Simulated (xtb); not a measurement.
**Geometry relaxation, with input and output: CH5BGe (part 1 of 3)**

System: CH5BGe.
Method: GFN2-xTB (xtb 6.7.1).

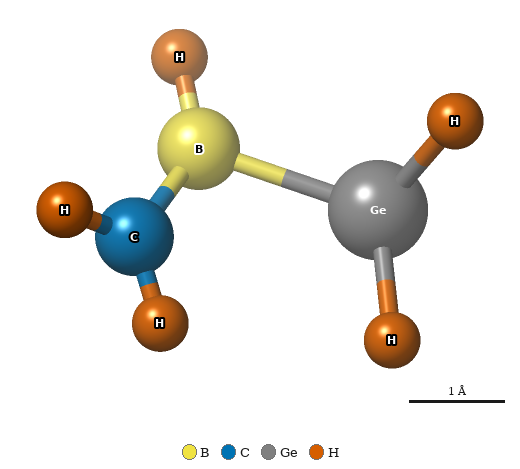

*The structure as given in the input (ball-and-stick view, seen at a tilt). Sticks mark near contacts.*

Input (coord)
```
$coord
     -1.911269002447      0.240505443881     -0.356005504618  b
     -0.344024640988      1.531698613054      1.639734255599  c
      0.536701116655     -2.520743472161     -1.345957432265  ge
     -3.672626031426      0.589613448144     -1.562973580417  h
      0.766019381878      0.623004908767      2.777028129183  h
     -0.255906711797      3.419251552637      1.848397814280  h
      2.990416003175     -2.783056355520      0.506843443886  h
      2.001182171456     -1.813475675497     -3.851734273518  h
$end
```

Launched with:
```bash
xtb coord --gfn 2 --ohess crude > run.log
```

Output
```
* xtb version 6.7.1
   ID    Z sym.   atoms
    1    5 b      1
    2    6 c      2
    3   32 ge     3
    4    1 h      4-8

           -------------------------------------------------
          |                Calculation Setup                |
           -------------------------------------------------

          program call               : xtb coord --gfn 2 --ohess crude
          coordinate file            : coord
          omp threads                :                     1

           -------------------------------------------------
          |                 G F N 2 - x T B                 |
           -------------------------------------------------

      * Hamiltonian:
        H0-scaling (s, p, d)           1.850000    2.230000    2.230000
        zeta-weighting                 0.500000
      * Dispersion:
        s8                             2.700000
        a1                             0.520000
        a2                             5.000000
        s9                             5.000000
      * Repulsion:
        kExp                           1.500000    1.000000
        rExp                           1.000000
      * Coulomb:
        alpha                          2.000000
        third order                    shell-resolved
        anisotropic                    true
        a3                             3.000000
        a5                             4.000000
        cn-shift                       1.200000
        cn-exp                         4.000000
        max-rad                        5.000000

          ...................................................
          :                      SETUP                      :
          :.................................................:
          :  # basis functions                  23          :
          :  # atomic orbitals                  22          :
          :  # shells                           12          :
          :  # electrons                        16          :
          :  max. iterations                   250          :
          :  Hamiltonian                  GFN2-xTB          :
          :  restarted?                      false          :
          :  GBSA solvation                  false          :
          :  PC potential                    false          :
          :  electronic temp.          300.0000000     K    :
          :  accuracy                    1.0000000          :
          :  -> integral cutoff          0.2500000E+02      :
          :  -> integral neglect         0.1000000E-07      :
          :  -> SCF convergence          0.1000000E-05 Eh   :
          :  -> wf. convergence          0.1000000E-03 e    :
          :  Broyden damping             0.4000000          :
          :  net charge                          0          :
          :  unpaired electrons                  0          :
          ...................................................

 iter      E             dE          RMSdq      gap      omega  full diag
   1     -7.1749890 -0.717499E+01  0.112E+01    1.60       0.0  T
   2     -6.4769232  0.698066E+00  0.203E+01    1.45       1.0  T
   3     -7.7498964 -0.127297E+01  0.125E+01    2.78       1.0  T
   4     -7.7205597  0.293368E-01  0.122E+01    2.83       1.0  T
   5     -7.7049715  0.155881E-01  0.942E+00    2.87       1.0  T
   6     -7.8602505 -0.155279E+00  0.358E+00    2.01       1.0  T
   7     -7.8609545 -0.704009E-03  0.336E+00    2.02       1.0  T
   8     -7.8667736 -0.581910E-02  0.101E+00    2.02       1.0  T
   9     -7.8672401 -0.466492E-03  0.288E-01    2.05       1.0  T
  10     -7.8673516 -0.111511E-03  0.792E-02    2.06       1.0  T
  11     -7.8673698 -0.181545E-04  0.288E-02    2.06       1.2  T
  12     -7.8673717 -0.189439E-05  0.111E-02    2.06       3.2  T
  13     -7.8673723 -0.581706E-06  0.728E-03    2.06       4.9  T
  14     -7.8673723 -0.702351E-07  0.833E-04    2.06      42.4  T
  15     -7.8673723 -0.937206E-09  0.125E-03    2.06      28.3  T
  16     -7.8673724 -0.944749E-09  0.348E-04    2.06     101.7  T

   *** convergence criteria satisfied after 16 iterations ***

         #    Occupation            Energy/Eh            Energy/eV
      -------------------------------------------------------------
         1        2.0000           -0.6130282             -16.6813
         2        2.0000           -0.5653618             -15.3843
         3        2.0000           -0.4838756             -13.1669
         4        2.0000           -0.4656202             -12.6702
         5        2.0000           -0.4337812             -11.8038
         6        2.0000           -0.4176351             -11.3644
         7        2.0000           -0.3920265             -10.6676
         8        2.0000           -0.3599523              -9.7948 (HOMO)
         9                         -0.2842585              -7.7351 (LUMO)
        10                         -0.2169376              -5.9032
        11                         -0.1353703              -3.6836
        12                         -0.0781721              -2.1272
        13                         -0.0449663              -1.2236
       ...                                ...                  ...
        22                          0.9730080              26.4769
      -------------------------------------------------------------
                  HL-Gap            0.0756938 Eh            2.0597 eV
             Fermi-level           -0.3221054 Eh           -8.7649 eV

 SCC (total)                   0 d,  0 h,  0 min,  0.008 sec
 SCC setup                      ...        0 min,  0.000 sec (  1.340%)
 Dispersion                     ...        0 min,  0.000 sec (  0.609%)
 classical contributions        ...        0 min,  0.000 sec (  0.391%)
 integral evaluation            ...        0 min,  0.001 sec ( 14.299%)
 iterations                     ...        0 min,  0.005 sec ( 60.261%)
 molecular gradient             ...        0 min,  0.002 sec ( 21.248%)
 printout                       ...        0 min,  0.000 sec (  1.630%)

         :::::::::::::::::::::::::::::::::::::::::::::::::::::
         ::                     SUMMARY                     ::
         :::::::::::::::::::::::::::::::::::::::::::::::::::::
         :: total energy              -7.749435861833 Eh    ::
         :: gradient norm              0.191936982011 Eh/a0 ::
         :: HOMO-LUMO gap              2.059733304802 eV    ::
         ::.................................................::
         :: SCC energy                -7.867370951168 Eh    ::
         :: -> isotropic ES            0.015745731348 Eh    ::
         :: -> anisotropic ES          0.002791366798 Eh    ::
         :: -> anisotropic XC          0.002793813018 Eh    ::
         :: -> dispersion             -0.003822236935 Eh    ::
         :: repulsion energy           0.117935089335 Eh    ::
         :: add. restraining           0.000000000000 Eh    ::
         :: total charge              -0.000000000000 e     ::
         :::::::::::::::::::::::::::::::::::::::::::::::::::::

      -----------------------------------------------------------
     |                   =====================                   |
     |                        A N C O P T                        |
     |                   =====================                   |
     |               Approximate Normal Coordinate               |
     |                Rational Function Optimizer                |
      -----------------------------------------------------------
      -----------------------------------------------------------
     |                   =====================                   |
     |                        A N C O P T                        |
     |                   =====================                   |
     |               Approximate Normal Coordinate               |
     |                Rational Function Optimizer                |
      -----------------------------------------------------------

          ...................................................
          :                      SETUP                      :
          :.................................................:
          :   optimization level             crude          :
          :   max. optcycles                   200          :
          :   ANC micro-cycles                  20          :
          :   degrees of freedom                18          :
          :.................................................:
          :   RF solver                   davidson          :
          :   write xtbopt.log                true          :
          :   linear?                        false          :
          :   energy convergence         0.5000000E-03 Eh   :
          :   grad. convergence          0.1000000E-01 Eh/α :
          :   maxmium RF displ.          1.0000000          :
          :   Hlow (freq-cutoff)         0.1000000E-01      :
          :   Hmax (freq-cutoff)         5.0000000          :
          :   S6 in model hess.         20.0000000          :
          ...................................................

generating ANC from exact Hessian ...
Using Lindh-Hessian (1995)
 Shifting diagonal of input Hessian by    9.6157322309168482E-003
 Lowest  eigenvalues of input Hessian
    0.000000    0.000000    0.000000    0.000000    0.000000    0.000000
    0.010000    0.012462    0.013118    0.015413    0.016638    0.022549
    0.036876    0.052250    0.074913    0.150097    0.182009    0.255818
 Highest eigenvalues
    0.307772    0.372474    0.522146    0.869459    1.496240    1.573849

........................................................................
.............................. CYCLE    1 ..............................
........................................................................

 iter      E             dE          RMSdq      gap      omega  full diag
   1     -7.8673724 -0.786737E+01  0.685E-05    2.06       0.0  T
   2     -7.8673724  0.617995E-11  0.381E-05    2.06     927.2  T
   3     -7.8673724 -0.117417E-11  0.635E-05    2.06     556.4  T
     SCC iter.                  ...        0 min,  0.001 sec
     gradient                   ...        0 min,  0.002 sec
 * total energy  :    -7.7494359 Eh     change       -0.6203216E-10 Eh
   gradient norm :     0.1919365 Eh/α   predicted     0.0000000E+00 (-100.00%)
   displ. norm   :     0.2699044 α      lambda       -0.3215091E-01
   maximum displ.:     0.1162839 α      in ANC's #6, #18, #14, ...

........................................................................
.............................. CYCLE    2 ..............................
........................................................................

 iter      E             dE          RMSdq      gap      omega  full diag
   1     -7.8652539 -0.786525E+01  0.947E-01    2.41       0.0  T
   2     -7.8652313  0.225987E-04  0.555E-01    2.39       1.0  T
   3     -7.8641865  0.104476E-02  0.540E-01    2.43       1.0  T
   4     -7.8653289 -0.114235E-02  0.167E-01    2.38       1.0  T
   5     -7.8653403 -0.114017E-04  0.788E-02    2.40       1.0  T
   6     -7.8653722 -0.319153E-04  0.238E-02    2.39       1.5  T
   7     -7.8653733 -0.113144E-05  0.517E-03    2.40       6.8  T
   8     -7.8653733 -0.321554E-07  0.298E-03    2.40      11.9  T
   9     -7.8653733 -0.159503E-07  0.355E-04    2.40      99.7  T
  10     -7.8653733 -0.134671E-09  0.184E-04    2.40     191.9  T
     SCC iter.                  ...        0 min,  0.003 sec
     gradient                   ...        0 min,  0.002 sec
 * total energy  :    -7.7682124 Eh     change       -0.1877657E-01 Eh
   gradient norm :     0.0409470 Eh/α   predicted    -0.1724653E-01 (  -8.15%)
   displ. norm   :     0.1807651 α      lambda       -0.2557803E-02
   maximum displ.:     0.1215225 α      in ANC's #4, #8, #2, ...

........................................................................
.............................. CYCLE    3 ..............................
........................................................................

 iter      E             dE          RMSdq      gap      omega  full diag
   1     -7.8652761 -0.786528E+01  0.682E-01    2.47       0.0  T
   2     -7.8652805 -0.437490E-05  0.420E-01    2.47       1.0  T
   3     -7.8652149  0.655674E-04  0.157E-01    2.45       1.0  T
   4     -7.8652817 -0.667557E-04  0.380E-02    2.47       1.0  T
   5     -7.8652838 -0.216950E-05  0.890E-03    2.47       4.0  T
   6     -7.8652841 -0.208774E-06  0.577E-03    2.47       6.1  T
   7     -7.8652841 -0.342827E-07  0.127E-03    2.47      27.9  T
   8     -7.8652841 -0.781067E-08  0.624E-04    2.47      56.7  T
   9     -7.8652841 -0.622515E-09  0.219E-04    2.47     161.8  T
     SCC iter.                  ...        0 min,  0.002 sec
     gradient                   ...        0 min,  0.002 sec
 * total energy  :    -7.7694058 Eh     change       -0.1193377E-02 Eh
   gradient norm :     0.0096276 Eh/α   predicted    -0.1320693E-02 (  10.67%)
   displ. norm   :     0.1753206 α      lambda       -0.9653692E-03
   maximum displ.:     0.1338992 α      in ANC's #4, #6, #2, ...

........................................................................
.............................. CYCLE    4 ..............................
........................................................................

 iter      E             dE          RMSdq      gap      omega  full diag
   1     -7.8640712 -0.786407E+01  0.954E-01    2.60       0.0  T
   2     -7.8638844  0.186771E-03  0.663E-01    2.56       1.0  T
   3     -7.8632102  0.674169E-03  0.590E-01    2.63       1.0  T
   4     -7.8641501 -0.939897E-03  0.202E-01    2.56       1.0  T
   5     -7.8642069 -0.567876E-04  0.865E-02    2.58       1.0  T
   6     -7.8642425 -0.355559E-04  0.927E-03    2.58       3.8  T
   7     -7.8642425 -0.457402E-07  0.417E-03    2.58       8.5  T
   8     -7.8642425 -0.271898E-07  0.100E-03    2.58      35.3  T
   9     -7.8642425 -0.381663E-09  0.637E-04    2.58      55.5  T
  10     -7.8642425 -0.662951E-09  0.770E-05    2.58     459.1  T
     SCC iter.                  ...        0 min,  0.002 sec
     gradient                   ...        0 min,  0.002 sec
 * total energy  :    -7.7693779 Eh     change        0.2792994E-04 Eh
   gradient norm :     0.0163092 Eh/α   predicted    -0.4975199E-03 (*******%)
   displ. norm   :     0.0820126 α      lambda       -0.6186860E-03
   maximum displ.:     0.0647661 α      in ANC's #4, #6, #5, ...

........................................................................
.............................. CYCLE    5 ..............................
........................................................................

 iter      E             dE          RMSdq      gap      omega  full diag
   1     -7.8638945 -0.786389E+01  0.412E-01    2.52       0.0  T
   2     -7.8638701  0.243888E-04  0.272E-01    2.53       1.0  T
   3     -7.8637168  0.153247E-03  0.267E-01    2.51       1.0  T
   4     -7.8639051 -0.188255E-03  0.865E-02    2.53       1.0  T
   5     -7.8639149 -0.984207E-05  0.373E-02    2.53       1.0  T
   6     -7.8639221 -0.721079E-05  0.666E-03    2.53       5.3  T
   7     -7.8639222 -0.408639E-07  0.296E-03    2.53      11.9  T
   8     -7.8639222 -0.161668E-07  0.445E-04    2.52      79.5  T
   9     -7.8639222 -0.252404E-09  0.238E-04    2.52     148.4  T
     SCC iter.                  ...        0 min,  0.002 sec
     gradient                   ...        0 min,  0.002 sec
 * total energy  :    -7.7697113 Eh     change       -0.3334648E-03 Eh
   gradient norm :     0.0026792 Eh/α   predicted    -0.3114227E-03 (  -6.61%)
   displ. norm   :     0.0210955 α      lambda       -0.3061995E-04
   maximum displ.:     0.0100241 α      in ANC's #6, #2, #8, ...

   *** GEOMETRY OPTIMIZATION CONVERGED AFTER 5 ITERATIONS ***

------------------------------------------------------------------------
 total energy gain   :        -0.0202755 Eh      -12.7231 kcal/mol
 total RMSD          :         0.1374148 a0        0.0727 Å
 total power (kW/mol):       -10.6466516 (step)-1997.2794 (real)
------------------------------------------------------------------------

 ANCopt (total)                0 d,  0 h,  0 min,  0.027 sec
 optimizer setup                ...        0 min,  0.000 sec (  0.323%)
 model hessian                  ...        0 min,  0.001 sec (  2.549%)
 ANC generation                 ...        0 min,  0.000 sec (  0.612%)
 coordinate transformation      ...        0 min,  0.000 sec (  0.260%)
 single point calculation       ...        0 min,  0.024 sec ( 91.386%)
 optimization log               ...        0 min,  0.000 sec (  1.398%)
 hessian update                 ...        0 min,  0.000 sec (  0.149%)
 rational function              ...        0 min,  0.001 sec (  1.995%)

================
 final structure:
================
$coord
       -1.97307416519438        0.21683895701725       -0.27444841594226      b
       -0.40594856595520        1.44326706766535        1.56445500626854      c
        0.59304230249750       -2.38771884428233       -1.26171769603162      ge
       -3.65535075770185        0.72305724314188       -1.59175084898977      h
        0.84034867918492        0.48516493575125        2.87305703126812      h
       -0.31922031470313        3.47804311535856        1.76129245262979      h
        2.99406409440910       -2.77570010338976        0.37812409211702      h
        2.03663101396904       -1.89615390795720       -3.79367876918980      h
$end

 Bond Distances (Angstroems)
```

Cost: the xtb run behind this (8 atoms in its input) took 0.31 s of wall time on one thread of Intel Xeon at 2.7 GHz. The host was shared, so the time is rough.
